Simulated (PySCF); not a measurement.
**Single-point calculation of C4H6F8O3Ru (part 1 of 3)**

C4H6F8O3Ru, SMILES [OH2]->[Ru]12(<-[OH2])(<-[OH2])(<-[C](F)(F)=[C]->1(F)F)<-[C](F)(F)=[C]->2(F)F, computed with NEVPT2/STO-6G, RHF, sfX2C (PySCF 2.14.0).

The geometry comes from this level: GFN2-xTB.

Figures and captions count atoms from 1; PySCF's output counts them from 0.

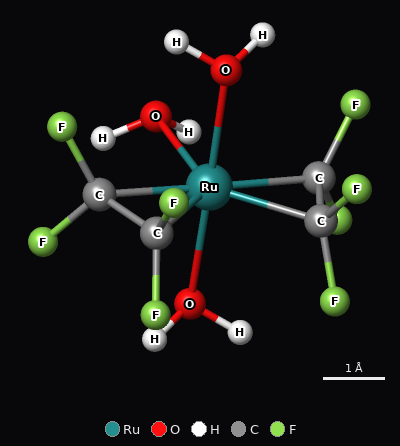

Figure 1. The structure (ball-and-stick view, seen at a tilt). Sticks mark near contacts. Bond lengths as drawn: C–C 1.44 Å, C–F 1.34 to 1.37 Å, C–Ru 1.99 to 2.00 Å, H–O 0.96 to 0.97 Å and O–Ru 2.22 to 2.40 Å.

Input file (calc.py)
```python
from pyscf import gto, mcscf, mrpt

mol = gto.M(
    atom='input.xyz',
    symmetry=True,
    verbose=4,
    charge=0,
    basis='sto-6g',
    spin=0,
    max_memory=9920,
)

mf = mol.RHF()
mf = mf.sfx2c1e()
mf = mf.newton()
mf.kernel()

cas = mcscf.CASSCF(mf, 6, 6)
cas.fix_spin_(ss=0.0)
cas.natorb = True
cas.kernel()
e_pt2 = mrpt.NEVPT(cas).kernel()
e_final = cas.e_tot + e_pt2
print('Final energy', e_final)
mf.analyze()
```

File input.xyz
```
22

Ru    -0.007920     0.080350    -0.032230
O      0.198890    -1.951800    -0.998540
H     -0.523020    -2.542400    -0.734650
H      1.024970    -2.384980    -0.735290
O     -0.212350     2.104720     0.843930
H     -1.048450     2.535600     0.616220
H      0.514720     2.696850     0.604590
O     -0.087470     1.066280    -2.219920
H     -0.822080     0.639160    -2.674640
H      0.723310     0.791710    -2.662790
C      1.521320    -0.336040     1.192180
F      1.784850    -1.661230     1.363620
F      1.618360     0.301870     2.368950
C      1.969930     0.286690    -0.021380
F      2.729500    -0.465070    -0.882310
F      2.519860     1.537070     0.057320
C     -1.443160    -0.627870     1.171550
F     -1.678420    -0.022360     2.346170
F     -1.446650    -1.979110     1.341260
C     -1.988160    -0.102050    -0.048540
F     -2.771590     1.017690     0.023020
F     -2.576440    -0.985070    -0.918530
```

Machine: 8 threads of AMD EPYC (Zen 3), 192 GiB of memory available, shared host.

Command:
```bash
OMP_NUM_THREADS=8 python calc.py
```

Log
```
PySCF version 2.14.0

[INPUT] num. atoms = 22
[INPUT] num. electrons = 170
[INPUT] charge = 0
[INPUT] spin (= nelec alpha-beta = 2S) = 0
[INPUT] symmetry True subgroup None
[INPUT] Mole.unit = angstrom
[INPUT] Symbol           X                Y                Z      unit          X                Y                Z       unit  Magmom
[INPUT]  1 Ru    -0.007920000000   0.080350000000  -0.032230000000 AA   -0.014966630907   0.151839494109  -0.060905872995 Bohr   0.0
[INPUT]  2 O      0.198890000000  -1.951800000000  -0.998540000000 AA    0.375847628915  -3.688367449926  -1.886967124423 Bohr   0.0
[INPUT]  3 H     -0.523020000000  -2.542400000000  -0.734650000000 AA   -0.988364557670  -4.804439699094  -1.388287297412 Bohr   0.0
[INPUT]  4 H      1.024970000000  -2.384980000000  -0.735290000000 AA    1.936912585895  -4.506959012565  -1.389496722131 Bohr   0.0
[INPUT]  5 O     -0.212350000000   2.104720000000   0.843930000000 AA   -0.401283342551   3.977344368895   1.594796568304 Bohr   0.0
[INPUT]  6 H     -1.048450000000   2.535600000000   0.616220000000 AA   -1.981283355300   4.791589561447   1.164487032479 Bohr   0.0
[INPUT]  7 H      0.514720000000   2.696850000000   0.604590000000 AA    0.972679830836   5.096307899033   1.142509517651 Bohr   0.0
[INPUT]  8 O     -0.087470000000   1.066280000000  -2.219920000000 AA   -0.165294344116   2.014977172101  -4.195040818444 Bohr   0.0
[INPUT]  9 H     -0.822080000000   0.639160000000  -2.674640000000 AA   -1.553506052482   1.207837349777  -5.054337081807 Bohr   0.0
[INPUT] 10 H      0.723310000000   0.791710000000  -2.662790000000 AA    1.366857803159   1.496115070079  -5.031943827231 Bohr   0.0
[INPUT] 11 C      1.521320000000  -0.336040000000   1.192180000000 AA    2.874878147823  -0.635023566899   2.252893691184 Bohr   0.0
[INPUT] 12 F      1.784850000000  -1.661230000000   1.363620000000 AA    3.372877673430  -3.139269729911   2.576868337979 Bohr   0.0
[INPUT] 13 F      1.618360000000   0.301870000000   2.368950000000 AA    3.058257170951   0.570451625222   4.476666702788 Bohr   0.0
[INPUT] 14 C      1.969930000000   0.286690000000  -0.021380000000 AA    3.722628184564   0.541765582652  -0.040402344543 Bohr   0.0
[INPUT] 15 F      2.729500000000  -0.465070000000  -0.882310000000 AA    5.158007457000  -0.878854928751  -1.667324256965 Bohr   0.0
[INPUT] 16 F      2.519860000000   1.537070000000   0.057320000000 AA    4.761845272247   2.904641334285   0.108319101460 Bohr   0.0
[INPUT] 17 C     -1.443160000000  -0.627870000000   1.171550000000 AA   -2.727177153927  -1.186502341831   2.213908641234 Bohr   0.0
[INPUT] 18 F     -1.678420000000  -0.022360000000   2.346170000000 AA   -3.171754121992  -0.042254276145   4.433618741671 Bohr   0.0
[INPUT] 19 F     -1.446650000000  -1.979110000000   1.341260000000 AA   -2.733772298102  -3.739975870388   2.534614061834 Bohr   0.0
[INPUT] 20 C     -1.988160000000  -0.102050000000  -0.048540000000 AA   -3.757077891815  -0.192846551012  -0.091727306086 Bohr   0.0
[INPUT] 21 F     -2.771590000000   1.017690000000   0.023020000000 AA   -5.237546029583   1.923155379709   0.043501495387 Bohr   0.0
[INPUT] 22 F     -2.576440000000  -0.985070000000  -0.918530000000 AA   -4.868765976374  -1.861512513525  -1.735770137197 Bohr   0.0

nuclear repulsion = 2402.39371701652
point group symmetry = C1
symmetry origin: [0. 0. 0.]
symmetry axis x: [1. 0. 0.]
symmetry axis y: [0. 1. 0.]
symmetry axis z: [0. 0. 1.]
num. orbitals of irrep A = 108
number of shells = 62
number of NR pGTOs = 648
number of NR cGTOs = 108
basis = sto-6g
ecp = {}

******** <class 'pyscf.soscf.newton_ah.SecondOrdersfX2C1eRHF'> ********
method = SecondOrdersfX2C1eRHF
initial guess = minao
damping factor = 0
level_shift factor = 0
DIIS = <class 'pyscf.scf.diis.CDIIS'>
diis_start_cycle = 1
diis_space = 8
diis_damp = 0
SCF conv_tol = 1e-09
SCF conv_tol_grad = None
SCF max_cycles = 50
direct_scf = True
direct_scf_tol = 1e-13

******** <class 'pyscf.x2c.sfx2c1e.SpinFreeX2CHelper'> ********
approx = 1e
xuncontract = 1
******** <class 'pyscf.x2c.sfx2c1e.sfX2C1eRHF'> Newton solver flags ********
SCF tol = 1e-09
conv_tol_grad = None
max. SCF cycles = 50
direct_scf = True
direct_scf_tol = 1e-13
max_cycle_inner = 12
max_stepsize = 0.05
ah_start_tol = 1e+09
ah_level_shift = 0
ah_conv_tol = 1e-12
ah_lindep = 1e-14
ah_start_cycle = 1
ah_max_cycle = 40
ah_grad_trust_region = 2.5
kf_interval = 4
kf_trust_region = 5
canonicalization = True
Set conv_tol_grad to 3.16228e-05
Initial guess from minao.
  HOMO = -0.199255817484592  LUMO = -0.0976723991924696  gap/eV = 2.76423
Initial guess E= -5660.87965518005  |g|= 1.3268
macro= 0  E= -5661.59625147092  delta_E= -0.716596  |g|= 0.228651  3 KF 11 JK
macro= 1  E= -5661.60054069803  delta_E= -0.00428923  |g|= 2.94609e-05  5 KF 19 JK
macro= 2  E= -5661.60054069803  delta_E= -5.45697e-12  |g|= 5.5423e-06  1 KF 2 JK
Canonicalize SCF orbitals
macro X = 3  E=-5661.60054069803  |g|= 5.5423e-06  total 10 KF 36 JK
converged SCF energy = -5661.60054069803

******** <class 'pyscf.mcscf.mc1step.CASSCF'> ********
CAS (3e+3e, 6o), ncore = 82, nvir = 20
max_cycle_macro = 50
max_cycle_micro = 4
conv_tol = 1e-07
conv_tol_grad = None
orbital rotation max_stepsize = 0.02
orbital rotation threshold for CI restart = 0.01
augmented hessian ah_max_cycle = 30
augmented hessian ah_conv_tol = 1e-12
augmented hessian ah_linear dependence = 1e-14
augmented hessian ah_level shift = 1e-08
augmented hessian ah_start_tol = 2.5
augmented hessian ah_start_cycle = 3
augmented hessian ah_grad_trust_region = 3
kf_trust_region = 3
kf_interval = 4
ci_response_space = 4
ci_grad_trust_region = 3
with_dep4 0
natorb = True
canonicalization = True
sorting_mo_energy = False
ao2mo_level = 2
internal_rotation = False
******** <class 'pyscf.fci.addons.SpinPenaltyFCISolver'> ********
max. cycles = 50
conv_tol = 1e-08
davidson only = True
linear dependence = 1e-12
level shift = 0.001
max iter space = 12
nroots = 1
pspace_size = 400
spin = None
CASCI E = -5661.60511027109  S^2 = 0.0000000
Set conv_tol_grad to 0.000316228
macro iter   1 ( 21 JK    4 micro), CASSCF E = -5661.61305528206  dE = -7.94501097e-03  S^2 = 0.0000000
               |grad[o]|=0.0166  |grad[c]|=0.0323  |ddm|=0.077  |maxRot[o]|= 0.21
macro iter   2 ( 21 JK    4 micro), CASSCF E = -5661.62196284866  dE = -8.90756660e-03  S^2 = 0.0000000
               |grad[o]|=0.0233  |grad[c]|=0.0149  |ddm|=0.0542  |maxRot[o]|=0.314
macro iter   3 ( 21 JK    4 micro), CASSCF E = -5661.63614131428  dE = -1.41784656e-02  S^2 = 0.0000000
               |grad[o]|=0.0249  |grad[c]|=0.0173  |ddm|=0.0369  |maxRot[o]|=0.314
macro iter   4 ( 21 JK    4 micro), CASSCF E = -5661.65265267743  dE = -1.65113632e-02  S^2 = 0.0000000
               |grad[o]|=0.0297  |grad[c]|=0.0178  |ddm|=0.0313  |maxRot[o]|=0.314
macro iter   5 ( 21 JK    4 micro), CASSCF E = -5661.66423009087  dE = -1.15774134e-02  S^2 = 0.0000000
               |grad[o]|=0.0269  |grad[c]|=0.0235  |ddm|=0.0296  |maxRot[o]|=0.271
macro iter   6 ( 21 JK    4 micro), CASSCF E = -5661.66908258609  dE = -4.85249521e-03  S^2 = 0.0000000
               |grad[o]|=0.0148  |grad[c]|=0.0189  |ddm|=0.0389  |maxRot[o]|=0.162
macro iter   7 ( 21 JK    4 micro), CASSCF E = -5661.67311280409  dE = -4.03021801e-03  S^2 = 0.0000000
               |grad[o]|=0.0142  |grad[c]|=0.0195  |ddm|=0.00919  |maxRot[o]|=0.159
macro iter   8 ( 16 JK    4 micro), CASSCF E = -5661.67602424892  dE = -2.91144482e-03  S^2 = 0.0000000
               |grad[o]|=0.0139  |grad[c]|=0.0202  |ddm|=0.0182  |maxRot[o]|=0.151
macro iter   9 ( 21 JK    4 micro), CASSCF E = -5661.67599577929  dE =  2.84696243e-05  S^2 = 0.0000000
               |grad[o]|=0.00796  |grad[c]|=0.0133  |ddm|=0.0125  |maxRot[o]|=0.0252
macro iter  10 ( 21 JK    4 micro), CASSCF E = -5661.67676933035  dE = -7.73551053e-04  S^2 = 0.0000000
               |grad[o]|=0.00751  |grad[c]|=0.00622  |ddm|=0.0067  |maxRot[o]|=0.048
macro iter  11 ( 20 JK    4 micro), CASSCF E = -5661.67765525676  dE = -8.85926418e-04  S^2 = 0.0000000
               |grad[o]|=0.00581  |grad[c]|=0.00314  |ddm|=0.00456  |maxRot[o]|=0.0788
macro iter  12 ( 18 JK    4 micro), CASSCF E = -5661.67778662573  dE = -1.31368961e-04  S^2 = 0.0000000
               |grad[o]|=0.00252  |grad[c]|=0.00269  |ddm|=0.00378  |maxRot[o]|=0.0313
macro iter  13 ( 16 JK    4 micro), CASSCF E = -5661.67780592127  dE = -1.92955413e-05  S^2 = 0.0000000
               |grad[o]|=0.00137  |grad[c]|=0.00118  |ddm|=0.00142  |maxRot[o]|=0.0107
macro iter  14 ( 13 JK    4 micro), CASSCF E = -5661.67781030593  dE = -4.38466668e-06  S^2 = 0.0000000
               |grad[o]|=0.000927  |grad[c]|=0.0012  |ddm|=0.000873  |maxRot[o]|=0.00383
macro iter  15 (  4 JK    1 micro), CASSCF E = -5661.67783447996  dE = -2.41740290e-05  S^2 = 0.0000000
               |grad[o]|=0.000857  |grad[c]|=0.00116  |ddm|=0.000643  |maxRot[o]|=0.0324
macro iter  16 (  4 JK    1 micro), CASSCF E = -5661.67783457245  dE = -9.24910637e-08  S^2 = 0.0000000
               |grad[o]|=0.000123  |grad[c]|=0.000118  |ddm|=0.000133  |maxRot[o]|=0.000587
1-step CASSCF converged in  16 macro (280 JK  58 micro) steps
CASSCF canonicalization
Natural occ [1.97655247 1.93218918 1.92847654 0.0795232  0.06597343 0.01728519]
Natural orbital (expansion on meta-Lowdin AOs) in CAS space
               #1        #2        #3        #4        #5
0 Ru 1s          0.00005  -0.00002   0.00002  -0.00000  -0.00004
0 Ru 2s          0.00021  -0.00009   0.00008  -0.00001  -0.00011
0 Ru 3s         -0.00096   0.00035  -0.00033   0.00000   0.00024
0 Ru 4s          0.02054  -0.00748   0.00917  -0.00023  -0.00089
0 Ru 5s         -0.19290   0.10329  -0.09351   0.00787   0.12418
0 Ru 2px        -0.00009  -0.00001   0.00001   0.00000  -0.00004
0 Ru 2py         0.00000  -0.00001   0.00001   0.00001  -0.00004
0 Ru 2pz        -0.00002   0.00002  -0.00001  -0.00001   0.00007
0 Ru 3px         0.00114   0.00002  -0.00022   0.00001  -0.00015
0 Ru 3py        -0.00002   0.00034  -0.00022   0.00002  -0.00023
0 Ru 3pz         0.00032  -0.00080   0.00047  -0.00005   0.00047
0 Ru 4px         0.13106   0.00119  -0.02704   0.00151   0.00192
0 Ru 4py        -0.00345   0.01772  -0.01214   0.00028  -0.00509
0 Ru 4pz         0.03772  -0.03814   0.02036  -0.00039   0.01057
0 Ru 5px        -0.08173  -0.04640  -0.05212  -0.01647  -0.07167
0 Ru 5py        -0.00729  -0.05006   0.02635   0.00931  -0.05844
0 Ru 5pz        -0.00450   0.10204  -0.07151  -0.02361   0.11576
0 Ru 3dxy        0.00028   0.00006  -0.00014  -0.00409  -0.00010
0 Ru 3dyz       -0.00114   0.00065  -0.00030   0.00056   0.00401
0 Ru 3dz^2       0.00043  -0.00071   0.00045   0.00101  -0.00537
0 Ru 3dxz        0.00001  -0.00016   0.00022   0.00845   0.00100
0 Ru 3dx2-y2     0.00117   0.00010  -0.00023  -0.00042   0.00268
0 Ru 4dxy       -0.06955  -0.20739  -0.21697   0.29362   0.00431
0 Ru 4dyz        0.09084  -0.21592   0.23703  -0.03826  -0.46589
0 Ru 4dz^2       0.08873   0.37066  -0.24212  -0.07587   0.55739
0 Ru 4dxz       -0.00111   0.39753   0.50901  -0.61235  -0.03998
0 Ru 4dx2-y2    -0.29656  -0.15957   0.14587   0.03125  -0.17574
1 O 1s          -0.00011   0.00008  -0.00007   0.00001   0.00008
1 O 2s           0.03587  -0.00987   0.00892   0.00021  -0.00448
1 O 2px         -0.00687   0.00210  -0.00314  -0.00121  -0.00139
1 O 2py          0.08297  -0.02406   0.02070   0.00321   0.00598
1 O 2pz          0.04720  -0.02836   0.02263   0.00150   0.01154
2 H 1s          -0.01362  -0.00020  -0.00163   0.00012  -0.00026
3 H 1s          -0.00626   0.00248  -0.00025  -0.00034   0.00192
4 O 1s          -0.00013   0.00011  -0.00009   0.00001   0.00010
4 O 2s           0.04173  -0.02029   0.01680   0.00048  -0.00041
4 O 2px          0.01118  -0.00064   0.00468  -0.00191   0.00058
4 O 2py         -0.08678   0.02739  -0.02290  -0.00388  -0.01104
4 O 2pz         -0.03777  -0.00486   0.00236  -0.00156   0.00291
5 H 1s          -0.01737   0.00763  -0.00518  -0.00046  -0.00258
6 H 1s          -0.00983   0.00807  -0.00714   0.00030  -0.00112
7 O 1s          -0.00011  -0.00009   0.00004   0.00004   0.00024
7 O 2s           0.02551  -0.00413   0.00508   0.00021  -0.04541
7 O 2px          0.00994   0.00682   0.00587  -0.00040  -0.00258
7 O 2py         -0.02007  -0.00628   0.00414  -0.00201   0.04748
7 O 2pz          0.03302   0.00946  -0.00492   0.00662  -0.08943
8 H 1s          -0.00627  -0.01414   0.00537   0.00530   0.01345
9 H 1s          -0.00688  -0.01048   0.01041  -0.00166   0.01057
10 C 1s         -0.00273   0.00104  -0.00021  -0.00085   0.00058
10 C 2s         -0.14537   0.25683   0.01624   0.20052  -0.10494
10 C 2px         0.42919  -0.52114  -0.08855  -0.38720   0.23590
10 C 2py        -0.00929   0.00414   0.00314   0.00702   0.00728
10 C 2pz         0.09836  -0.09927  -0.02530  -0.07898   0.02528
11 F 1s         -0.00010   0.00029  -0.00007   0.00021  -0.00007
11 F 2s          0.00418  -0.02206   0.00622  -0.01504   0.00449
11 F 2px        -0.08975   0.13898   0.00748   0.09819  -0.05848
11 F 2py        -0.02333  -0.05391   0.00967  -0.04478   0.01514
11 F 2pz        -0.02785   0.03569   0.00070   0.02366  -0.00359
12 F 1s         -0.00008   0.00028  -0.00008   0.00022  -0.00008
12 F 2s          0.00212  -0.02120   0.00688  -0.01508   0.00515
12 F 2px        -0.09759   0.14024   0.01119   0.09956  -0.06040
```

The PySCF run behind this (22 atoms in its input) took 73 s (wall time) on 8 threads of AMD EPYC 7R43 (Zen 3). The machine was shared with other jobs.
